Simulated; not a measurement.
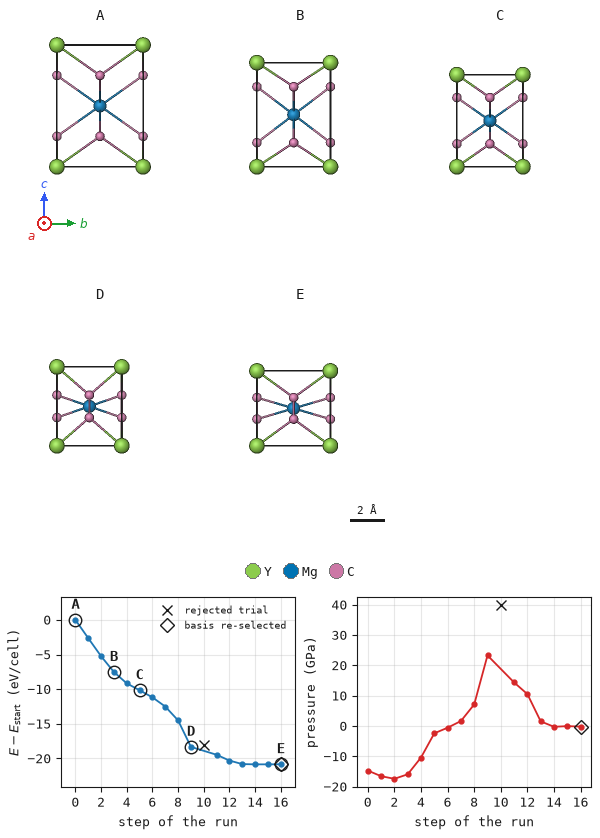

Frames of a relaxation of crystalline YMgC4 (a generated structure, set up in P4/mmm) (coarse preliminary run), marked on the history of the run. A ball-and-stick model of the cell of the calculation, seen along the a axis.

The calculation used DFT PBE, scalar-relativistic, plane waves, PAW.

The input:
```yaml
crystal:
  lattice:
    - [5.091905, 0.0, 0.0]
    - [0.0, 5.091905, 0.0]
    - [0.0, 0.0, 7.20104111]
  atoms:
    - { symbol: "Y", position: [0.0, 0.0, 0.0] }
    - { symbol: Mg, position: [0.5, 0.5, 0.5] }
    - { symbol: C, position: [0.5, 0.0, 0.25], spin: 1.0 }
    - { symbol: C, position: [0.0, 0.5, 0.75], spin: 1.0 }
    - { symbol: C, position: [0.5, 0.0, 0.75], spin: 1.0 }
    - { symbol: C, position: [0.0, 0.5, 0.25], spin: 1.0 }
basis:
  ecutwfc: 420
kpoints:
  mp_grid: { grid: [4, 4, 4] }
hamiltonian:
  xc: pbe
scf:
  occupations: { method: gaussian, width: 0.1 }
  lower_state_search: "off"
output:
  forces: true
  stress: true
  eigenvalues: true
  populations: true
magnetization:
  spin_polarized: true
relax:
  adjacent_minimum: "off"
  f_tol: 0.04
  max_steps: 70
  cell: { stress_tol: 0.4 }
```

Command:
```bash
dft run input.yaml --threads 1 --pin off --max-ram 2048MiB --backend cpu --events-out ev --progress --plain --runs-dir out
```

> What happens along the run?

After 14 accepted moves (16 points after the start) the energy has fallen by 20.833 eV per cell of the calculation. The largest force component goes from 0.51 to 0.00068 eV/Å. The pressure goes from −14.68 to −0.18 GPa. The line search rejected the trial step at point 10 of the run. The SCF was repeated once at an unchanged geometry on a basis and grid sized afresh for the cell, which shifted the energy by 13.6 meV per cell of the calculation at most. The largest moves relative to the cell, 0.47 Å, are those of C3, C4, C5 and C6. C3 goes along +c. Mg and Y stay in place. Cell: a = b 5.092 → 4.343 Å (−14.7 %), c 7.201 → 4.427 Å (−38.5 %). Volume −55.3 %. Among the contacts that change: C3–C5 3.601 → 1.276 Å, Mg2–C3 3.118 → 2.263 Å, Y1–C3 3.118 → 2.683 Å. New bonds form: C3–C5 (3.60 → 1.28 Å), C4–C6 (3.60 → 1.28 Å). The space group stays P4/mmm (No. 123). The program noted that the starting moments weren't kept. The run may lie on a higher electronic state than the lowest, so the end point isn't shown to be the ground-state structure. From step 0 to 3: C atoms move most (0.11 Å), volume −37.6 %, energy −7.528 eV per cell of the calculation. From step 3 to 5: C atoms move most (0.10 Å), volume −28.8 %, energy −2.629 eV per cell of the calculation. From step 5 to 9: C atoms move most (0.51 Å), volume −17.3 %, energy −8.166 eV per cell of the calculation. From step 9 to 16: volume +21.7 %, energy −2.510 eV per cell of the calculation.

Timing: the PBE cell relaxation behind this (6 atoms in its input) needed 1.9 min (wall time) on one thread of Intel Xeon 6975P-C (Granite Rapids), with a peak memory of 0.58 GiB. The host was shared, so the time is rough. The program was a development build.
